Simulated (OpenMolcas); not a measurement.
**Run report: AlH₃, excited-state calculation (part 1 of 3)**

System: AlH₃, SMILES [H][Al]([H])[H].
Method: NEVPT2/ANO-L-VDZP (OpenMolcas 26.06).

A bond length was changed on purpose from its optimised value.

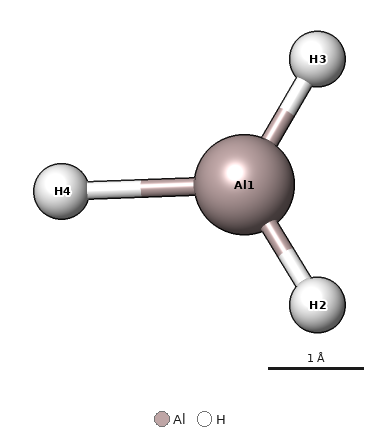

*The input geometry (ball-and-stick view, seen at a tilt; atoms are numbered from 1 in the order of the input). Sticks mark near contacts.*

Bond lengths as drawn: Al–H 1.55 to 1.94 Å.

Input:
```
&GATEWAY
  Coord
  4
  angstrom
  Al       0.200677       0.332269      -0.001095
  H        1.753337       0.301769       0.013495
  H       -0.549123       1.692129      -0.020235
  H       -0.802830      -1.329300       0.004480
  Basis=ANO-L-VDZP
  Group=NoSym

&SEWARD

&RASSCF
  FileOrb=$CurrDir/step2.RasOrb
  Spin=1
  Nactel=4 0 0
  Inactive=6
  Ras2=4
  CIRoot=3 3 1
  OrbListing=Nothing
  OrbAppear=Compact

&CASPT2
  PC-NEVPT2
  Multistate=all
```

Launched with:
```bash
export MOLCAS_MEM=1860
pymolcas step3.inp > step3.log
```

Output:
```
--- Start Module: gateway ---

                                              &GATEWAY

                       available to each process: 1.9 GB of memory, 1 thread

++    Symmetry information:
      ---------------------

                    Character Table for C1

                             E
                    a        1  x, y, xy, Rz, z, xz, Ry, yz, Rx, I
--

++    Basis set information:
      ----------------------

      Basis set label: AL.ANO-L...4S3P1D.

      Electronic valence basis set:
      ------------------
      Associated Effective Charge  13.000000 au
      Associated Actual Charge     13.000000 au
      Nuclear Model: Point charge

      Shell  nPrim  nBasis  Cartesian Spherical Contaminant
         s      17       4        X
         p      12       3        X
         d       5       1                 X

      Basis set label: H.ANO-L...2S1P.

      Electronic valence basis set:
      ------------------
      Associated Effective Charge   1.000000 au
      Associated Actual Charge      1.000000 au
      Nuclear Model: Point charge

      Shell  nPrim  nBasis  Cartesian Spherical Contaminant
         s       8       2        X
         p       4       1        X
--

++    Molecular structure info:
      -------------------------

                    ************************************************
                    **** Cartesian Coordinates / bohr, angstrom ****
                    ************************************************

     Center  Label                x              y              z                     x              y              z
        1      AL1              0.379225       0.627897      -0.002069              0.200677       0.332269      -0.001095
        2      H2               3.313327       0.570261       0.025502              1.753337       0.301769       0.013495
        3      H3              -1.037692       3.197660      -0.038239             -0.549123       1.692129      -0.020235
        4      H4              -1.517129      -2.512013       0.008466             -0.802830      -1.329300       0.004480

                    ***************************************
                    *    InterNuclear Distances / bohr    *
                    ***************************************

               1 AL1           2 H2            3 H3            4 H4
    1 AL1      0.000000
    2 H2       2.934798        0.000000
    3 H3       2.934730        5.083174        0.000000
    4 H4       3.668147        5.730096        5.729957        0.000000

                    *******************************************
                    *    InterNuclear Distances / angstrom    *
                    *******************************************

               1 AL1           2 H2            3 H3            4 H4
    1 AL1      0.000000
    2 H2       1.553028        0.000000
    3 H3       1.552992        2.689900        0.000000
    4 H4       1.941100        3.032236        3.032163        0.000000

                    **************************************
                    *    Valence Bond Angles / degree    *
                    **************************************
                          Atom centers                 Phi
                      2 H2       1 AL1      3 H3       120.00
--

            Nuclear Potential Energy             12.94910468 au

--- Stop Module: gateway /rc=_RC_ALL_IS_WELL_ ---

--- Start Module: seward ---

                                              &SEWARD

                       available to each process: 1.9 GB of memory, 1 thread

               SEWARD will generate:
                  Multipole Moment integrals up to order  2
                  Kinetic Energy integrals
                  Nuclear Attraction integrals (point charge)
                  One-Electron Hamiltonian integrals
                  Velocity integrals
                  Orbital angular momentum around (  0.3665   0.6068  -0.0020 )
                  Velocity quadrupole around (  0.3665   0.6068  -0.0020 )
                  Two-Electron Repulsion integrals

                   Integrals are discarded if absolute value <: 1.00E-14
                   Integral cutoff threshold is set to       <: 1.00E-16

            Nuclear Potential Energy             12.94910468 au

      Basis set specifications :
      Symmetry species         a
      Basis functions           33

--- Stop Module: seward /rc=_RC_ALL_IS_WELL_ ---
--- Module seward spent 1 second ---

--- Start Module: rasscf ---

                                              &RASSCF

                       available to each process: 1.9 GB of memory, 1 thread

      Header of the ONEINT file:
      --------------------------

      OrdInt status: non-squared

      Cartesian coordinates in angstrom:
      -----------------------------------------------------
      No.  Label        X            Y            Z
      -----------------------------------------------------
       1   AL1        0.20067700   0.33226900  -0.00109500
       2   H2         1.75333700   0.30176900   0.01349500
       3   H3        -0.54912300   1.69212900  -0.02023500
       4   H4        -0.80283000  -1.32930000   0.00448000
      -----------------------------------------------------
      Nuclear repulsion energy =   12.94910468

++    Wave function specifications:
      -----------------------------

      Number of closed shell electrons          12
      Number of electrons in active shells       4
      Max number of holes in RAS1 space          0
      Max nr of electrons in RAS3 space          0
      Number of inactive orbitals                6
      Number of active orbitals                  4
      Number of secondary orbitals              23
      Spin quantum number                      0.0
      State symmetry                             1
--

++    Orbital specifications:
      -----------------------

      Symmetry species                           1
                                                 a
      Frozen orbitals                            0
      Inactive orbitals                          6
      Active orbitals                            4
      RAS1 orbitals                              0
      RAS2 orbitals                              4
      RAS3 orbitals                              0
      Secondary orbitals                        23
      Deleted orbitals                           0
      Number of basis functions                 33
--

++    CI expansion specifications:
      ----------------------------

      Number of CSFs                            20
      Number of spin combinations               21
      Number of determinants                    36
      Number of root(s) required                 3
      Root chosen for geometry opt.              3
      CI roots used                              1     2     3
      weights                                0.333 0.333 0.333
      highest root included in the CI            3
      max. size of the explicit Hamiltonian     20
--

++    Optimization specifications:
      ----------------------------

      RASSCF algorithm: Conventional
      Maximum number of macro iterations       200
      Maximum number of SX iterations          100
      Threshold for RASSCF energy            1.000E-08
      Threshold for max MO rotation          1.000E-01
      Threshold for max BLB element          1.000E-04
      Level shift parameter                  5.000E-01
      Make Quasi-Newton update
--

      The MO-coefficients are taken from the file:
      step2.RasOrb
      Title: RASSCF average (pseudo-natural) orbitals

      Total molecular charge    0.00

      ************************************************************************************************************************
      *                                            Wave function control section                                             *
      ************************************************************************************************************************

                                         RASSCF iterations: Energy and convergence statistics
                                         ----------------------------------------------------

          iter iter root      energy       change     param      element    value   shift minimum  type update hh:mm:ss
 Nr of preliminary CI iterations:   1
        1   1    9    0  -243.47539955    0.00E+00  -5.73E-02    6  24 1  3.56E-02*  0.26   0.00    SX    NO    0:00:00
        2   1    7    0  -243.48155799   -6.16E-03* -3.66E-02    7  13 1  1.47E-02*  0.25   0.00    SX    NO    0:00:00
        3   1    7    0  -243.48292495   -1.37E-03* -2.91E-02    7  13 1  7.50E-03*  0.25   0.00    SX    NO    0:00:00
        4   1    7    0  -243.48351999   -5.95E-04*  2.47E-02    6   7 1  4.40E-03*  0.25   0.00    SX    NO    0:00:00
        5   1    7    0  -243.48389656   -3.77E-04*  1.02E-01*   6   7 1  3.82E-03*  0.25   2.50    QN   YES    0:00:00
        6   1    7    0  -243.48494296   -1.05E-03*  6.95E-02    7  13 1 -3.55E-03*  0.25   1.91    LS   YES    0:00:00
        7   1    7    0  -243.48521070   -2.68E-04* -4.61E-02    7  13 1 -7.60E-03*  0.25   1.13    QN   YES    0:00:00
        8   1    7    0  -243.48565181   -4.41E-04* -5.30E-02    7  13 1 -7.43E-03*  0.25   2.50    LS   YES    0:00:00
        9   1    8    0  -243.48621756   -5.66E-04* -5.88E-02    7  13 1 -7.32E-03*  0.24   2.50    LS   YES    0:00:00
       10   1    9    0  -243.48681794   -6.00E-04* -1.83E-01*   8  16 1 -9.05E-03*  0.24   2.01    QN   YES    0:00:00
       11   1    9    0  -243.48669850    1.19E-04*  5.61E-02    8  16 1 -1.75E-02*  0.23   0.56    QN   YES    0:00:00
       12   1    9    0  -243.48872573   -2.03E-03*  5.39E-02    8  16 1 -1.23E-02*  0.24   1.80    QN   YES    0:00:00
       13   1    8    0  -243.49042585   -1.70E-03*  5.31E-02    8  16 1 -6.25E-03*  0.24   2.05    QN   YES    0:00:00
       14   1    8    0  -243.49192477   -1.50E-03* -7.03E-02    6   8 1  6.05E-03*  0.23   1.86    QN   YES    0:00:00
       15   1    8    0  -243.49290007   -9.75E-04* -7.65E-02    7  16 1  5.56E-03*  0.23   1.86    QN   YES    0:00:00
       16   1    8    0  -243.49352314   -6.23E-04* -5.18E-02    8  19 1 -4.12E-03*  0.23   1.79    LS   YES    0:00:00
       17   1    8    0  -243.49366967   -1.47E-04*  2.30E-02    8  19 1 -4.40E-03*  0.22   1.14    QN   YES    0:00:00
       18   1    8    0  -243.49386001   -1.90E-04*  1.91E-02    8  19 1 -1.97E-03*  0.22   1.87    LS   YES    0:00:00
       19   1    7    0  -243.49391300   -5.30E-05* -7.35E-03    7  13 1 -1.59E-03*  0.22   1.06    QN   YES    0:00:00
       20   1    7    0  -243.49393558   -2.26E-05*  2.59E-03    7  15 1  3.63E-04*  0.22   1.05    QN   YES    0:00:00
       21   1    7    0  -243.49393882   -3.24E-06*  1.50E-03    7  23 1 -1.92E-04*  0.22   1.58    LS   YES    0:00:00
       22   1    7    0  -243.49393933   -5.09E-07* -1.41E-03    7  23 1 -1.65E-04*  0.23   1.01    QN   YES    0:00:00
       23   1    6    0  -243.49393962   -2.91E-07* -2.83E-04    9  18 1 -4.51E-05   0.22   1.33    QN   YES    0:00:00
       24   1    5    0  -243.49393967   -4.50E-08* -1.09E-04    7  15 1 -1.99E-05   0.22   1.27    QN   YES    0:00:00
       25   1    4    0  -243.49393967   -7.62E-09  -7.34E-05    7  23 1  9.22E-06   0.22   1.38    QN   YES    0:00:00
      Convergence after 25 iterations
       26   1    4    0  -243.49393967   -1.42E-09  -7.34E-05    7  24 1  3.21E-06   0.22   1.38    QN   YES    0:00:00

      ************************************************************************************************************************
                                                      Wave function printout:
                       occupation of active orbitals, and spin coupling of open shells (u,d: Spin up or down)
      ************************************************************************************************************************

      Note: transformation to natural orbitals
      has been made, which may change the order of the CSFs.

      printout of CI-coefficients larger than  0.05 for root  1
      energy=    -243.635841
      conf/sym  1111     Coeff  Weight
             1  2200  -0.98571 0.97162
             5  u20d   0.08165 0.00667
            14  0202   0.14604 0.02133

      printout of CI-coefficients larger than  0.05 for root  2
      energy=    -243.447836
      conf/sym  1111     Coeff  Weight
             4  u2d0   0.96835 0.93770
            13  02ud   0.24722 0.06112

      printout of CI-coefficients larger than  0.05 for root  3
      energy=    -243.398142
      conf/sym  1111     Coeff  Weight
             2  2ud0   0.98200 0.96433
            10  udud  -0.05816 0.00338
            15  uudd  -0.10493 0.01101
            19  0ud2  -0.14588 0.02128

      Natural orbitals and occupation numbers for root  1
      sym 1:   1.955387   1.999440   0.000662   0.044511

      Natural orbitals and occupation numbers for root  2
      sym 1:   1.000441   1.997646   0.999998   0.001915

      Natural orbitals and occupation numbers for root  3
      sym 1:   1.953654   1.000000   1.000000   0.046346

      ************************************************************************************************************************
      *                                                    Final results                                                     *
      ************************************************************************************************************************

++    Final optimization conditions:
      ------------------------------

      Average CI energy                            -243.49393967
      RASSCF energy for state  3                   -243.39814191
      Super-CI energy                                -0.00000000
      RASSCF energy change                           -0.00000000
      Max change in MO coefficients               9.848E-05
      Max non-diagonal density matrix element    -7.342E-05
      Maximum BLB matrix element                  3.210E-06
      (orbital pair   7,  24 in symmetry   1)
      Norm of electronic gradient            1.024E-01
--

      Final state energy(ies):
      ------------------------

::    RASSCF root number  1 Total energy:   -243.63584102
::    RASSCF root number  2 Total energy:   -243.44783609
::    RASSCF root number  3 Total energy:   -243.39814191
      Von Neumann Entropy (Root   1) =  0.15823

      Mulliken population analysis for root number:  1
      -----------------------------------------------

++    Molecular charges:
      ------------------

      Mulliken charges per centre
      ---------------------------

                AL1     H2      H3      H4
      Total   12.6580  1.0955  1.0955  1.1509

      N-E      0.3420 -0.0955 -0.0955 -0.1509

      Total electronic charge=   16.000000

      Total            charge=   -0.000000
--

      Expectation values of various properties for root number:  1
      -----------------------------------------------------------

++    Molecular properties:
      ---------------------

      Charge (e):
                      =   -0.0000
      Dipole Moment (debye):
      Origin of the operator (angstrom)=    0.1939    0.3211   -0.0011
                   X=  2.9540E-01               Y=  4.8930E-01               Z= -1.3725E-03           Total=  5.7156E-01
      Quadrupole Moment (debye*angstrom):
      Origin of the operator (angstrom)=    0.1939    0.3211   -0.0011
                  XX= -1.9081E+01              XY= -3.3216E-01              XZ= -5.9509E-02              YY= -1.9430E+01
                  YZ=  6.0667E-02              ZZ= -1.2318E+01
      In traceless form (debye*angstrom)
                  XX= -3.2070E+00              XY= -4.9824E-01              XZ= -8.9263E-02              YY= -3.7300E+00
                  YZ=  9.1000E-02              ZZ=  6.9370E+00
--

      LoProp population analysis for root number:  1
      -----------------------------------------------

++    LoProp analysis:
      ----------------

++    Static properties:
      ------------------

      LoProp Charges per center

                   AL1      H2       H3       H4
      Nuclear     13.0000   1.0000   1.0000   1.0000
      Electronic -12.4161  -1.2270  -1.2270  -1.1298

      Total        0.5839  -0.2270  -0.2270  -0.1298
--

      Natural Bond Order analysis for root number:  1

++    Natural Bond Order analysis
      ---------------------------
      Based on LoProp computed density
      -------------------------------------------------------------------------------------
      Atom A       Atom B       Bond Order
      -------------------------------------------------------------------------------------
      NBO located      0.998 non-bonded electrons on atom AL1
      NBO located      0.999 non-bonded electrons on atom AL1
      NBO located      1.001 non-bonded electrons on atom AL1
      NBO located      1.000 non-bonded electrons on atom AL1
      NBO located      1.000 non-bonded electrons on atom AL1
      The remaining    4.175 electrons are to be considered as diffuse
--

--

      Von Neumann Entropy (Root   2) =  1.01120

      Mulliken population analysis for root number:  2
      -----------------------------------------------

++    Molecular charges:
      ------------------

      Mulliken charges per centre
      ---------------------------

                AL1     H2      H3      H4
      Total   12.9592  1.0564  1.0564  0.9279

      N-E      0.0408 -0.0564 -0.0564  0.0721

      Total electronic charge=   16.000000

      Total            charge=   -0.000000
--

      Expectation values of various properties for root number:  2
      -----------------------------------------------------------

++    Molecular properties:
      ---------------------
```

Timing: the OpenMolcas run behind this (4 atoms in its input) took 6 s on one thread of AMD EPYC 7R43 (Zen 3). The host was shared, so the time is rough.
